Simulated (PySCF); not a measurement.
## C₅H₈: NMR shielding calculation

- system: C₅H₈, SMILES C#CC(C)C
- method: GIAO PBE0/pcSseg-2 NMR shielding, non-relativistic, gas phase (PySCF 2.14.0)

The geometry comes from this level: PBE0-D3(BJ)/def2-TZVP. Figures and captions count atoms from 1; the log counts them from 0 in places.

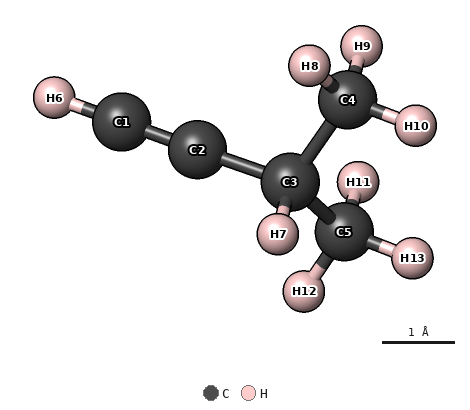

Figure 1. The structure as given in the input (ball-and-stick view, seen at a tilt; atoms are numbered from 1 in the order of the input). Bond lengths as drawn: C–C 1.20 to 1.53 Å and C–H 1.06 to 1.10 Å.

**Input**
```
{"job": {"kind": "nmr", "xc": "PBE0", "basis": "pcSseg-2"}, "charge": 0, "multiplicity": 1}
C      2.213995    -1.063119    -0.524955
C      1.219618    -0.560652    -0.076542
C      0.002383     0.048503     0.445895
C     -1.214422    -0.827495     0.150104
C     -0.178891     1.462081    -0.105295
H      3.096550    -1.510782    -0.916208
H      0.116627     0.118151     1.534781
H     -1.089685    -1.828666     0.564589
H     -1.362660    -0.921935    -0.927775
H     -2.112618    -0.380967     0.582970
H     -0.295329     1.435489    -1.190937
H      0.682046     2.089918     0.128231
H     -1.071554     1.921980     0.324991
```

The first line tells a small driver script what to run in PySCF; the rest is the geometry in Å.

Hardware: 1 CPU thread, shared host.

Run as:
```bash
OMP_NUM_THREADS=1 python <driver script> task.json out
```

**Output**
```
coarse grid: 10392 points
cycle   1  E = -195.0528900212  dE =  4.108e-01  |g| = 4.365e-01  |ddm| = 2.447e+00
cycle   2  E = -195.0560920491  dE = -3.202e-03  |g| = 4.168e-01  |ddm| = 9.668e-01
cycle   3  E = -195.1012895220  dE = -4.520e-02  |g| = 4.063e-02  |ddm| = 5.587e-01
cycle   4  E = -195.1012949551  dE = -5.433e-06  |g| = 3.969e-02  |ddm| = 5.808e-02
cycle   5  E = -195.1016671429  dE = -3.722e-04  |g| = 8.489e-03  |ddm| = 4.129e-02
cycle   6  E = -195.1016839675  dE = -1.682e-05  |g| = 1.770e-03  |ddm| = 8.596e-03
cycle   7  E = -195.1016847547  dE = -7.872e-07  |g| = 2.939e-04  |ddm| = 2.888e-03
final grid: 99016 points
cycle   8  E = -195.1055557602  dE = -9.227e-05  |g| = 6.758e-03  |ddm| = 8.370e-02
cycle   9  E = -195.1055522263  dE =  3.534e-06  |g| = 7.700e-03  |ddm| = 1.514e-02
cycle  10  E = -195.1055667880  dE = -1.456e-05  |g| = 1.857e-03  |ddm| = 7.131e-03
cycle  11  E = -195.1055675975  dE = -8.095e-07  |g| = 4.517e-04  |ddm| = 2.146e-03
cycle  12  E = -195.1055676428  dE = -4.524e-08  |g| = 1.239e-04  |ddm| = 4.940e-04
cycle  13  E = -195.1055676466  dE = -3.801e-09  |g| = 2.056e-05  |ddm| = 1.651e-04
cycle  14  E = -195.1055676467  dE = -9.987e-11  |g| = 3.190e-06  |ddm| = 2.561e-05
```

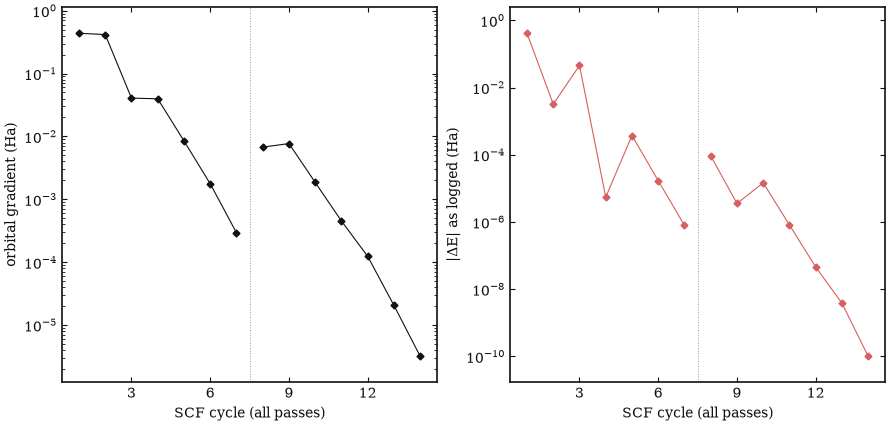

Figure 2. Convergence of the self-consistent field: orbital gradient and size of the energy change against the SCF cycle. The dotted line marks the change from a coarse to the final integration grid. The first 7 cycles use a coarse grid, the final grid takes over at cycle 8, and the field converges after 14 cycles in all.

```
converged SCF energy = -195.1055676467

GIAO shielding tensors (ppm)
atom      isotropic    diamagn.    paramagn.     s11        s22        s33       span
  0 C      111.193     267.581    -156.388     41.989     44.535    247.055    205.066
  1 C       88.955     255.636    -166.682    -19.164    -12.159    298.186    317.350
  2 C      161.460     243.389     -81.929    153.106    160.791    170.483     17.377
  3 C      160.547     241.329     -80.782    143.949    152.274    185.417     41.468
  4 C      160.600     241.322     -80.722    144.057    152.307    185.435     41.379
  5 H       29.876      33.992      -4.115     24.896     24.932     39.802     14.906
  6 H       28.939      29.565      -0.626     25.522     26.773     34.521      8.999
  7 H       30.098      29.140       0.958     25.980     27.980     36.333     10.352
  8 H       30.464      30.190       0.274     27.536     28.654     35.201      7.664
  9 H       30.530      29.646       0.884     26.330     28.236     37.025     10.696
 10 H       30.464      30.186       0.278     27.532     28.654     35.206      7.674
 11 H       30.098      29.134       0.964     25.978     27.976     36.340     10.362
 12 H       30.532      29.646       0.886     26.331     28.239     37.028     10.697
```

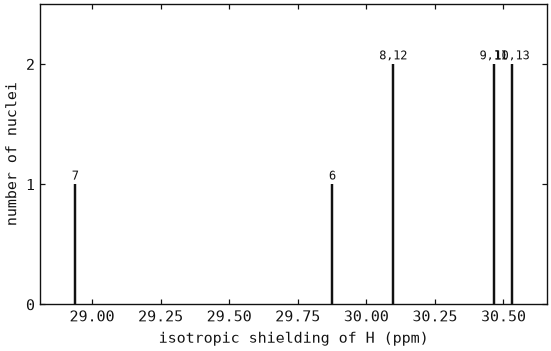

Figure 3. Isotropic shieldings of the hydrogen nuclei in this fixed geometry, labelled by atom number; shielding grows to the right, so chemical shift grows to the left. The least shielded is H7 (28.9 ppm), the most shielded H13 (30.5 ppm).

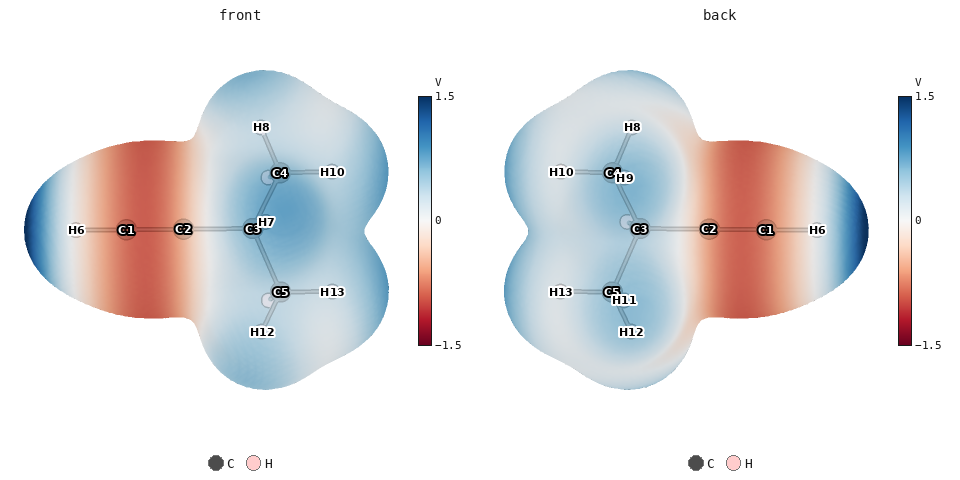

Figure 4. The electrostatic potential painted on the density surface at 0.002 e/bohr³, seen face on and from behind; red is negative and blue positive. Its dipole moment is 0.80 D.

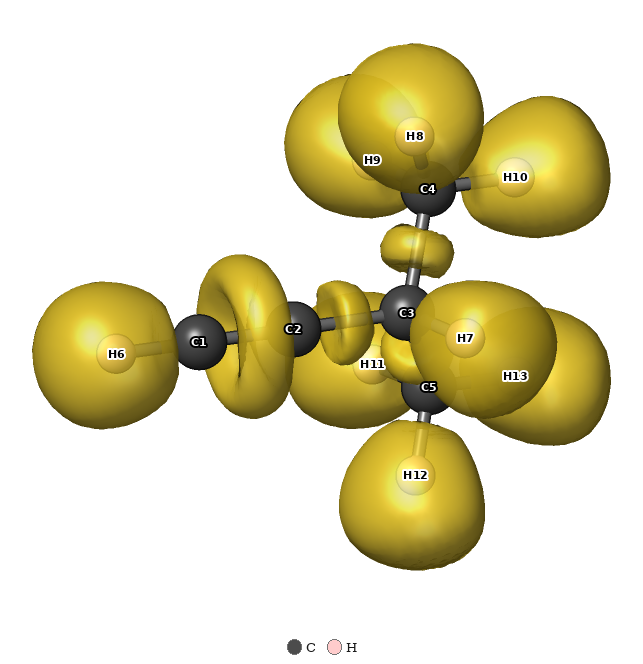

Figure 5. Isosurface of the electron localisation function at 0.8 (yellow), seen at a tilt. Only the valence region is drawn (cores and ρ < 0.01 e/Å³ removed). Values along the shortest contacts: C–C (1.20 Å): the ELF peaks at about 0.85 between the atoms; a double or triple bond. C–H (1.06 Å): the ELF climbs to about 1 towards the hydrogen, as it does in any bond to H; a covalent bond by its length.

**Results in brief**

- outcome: converged
- total energy: −195.105568 hartree
- HOMO: −7.67 eV
- LUMO: 0.49 eV
- dipole moment: 0.80 D
- isotropic shielding, C: 89.0 to 161.5 ppm
- isotropic shielding, H: 28.9 to 30.5 ppm
- wall time: 28 s
- peak memory: 1.4 GiB

Hardware: one thread of Intel Xeon 6975P-C. The machine was shared with other jobs.
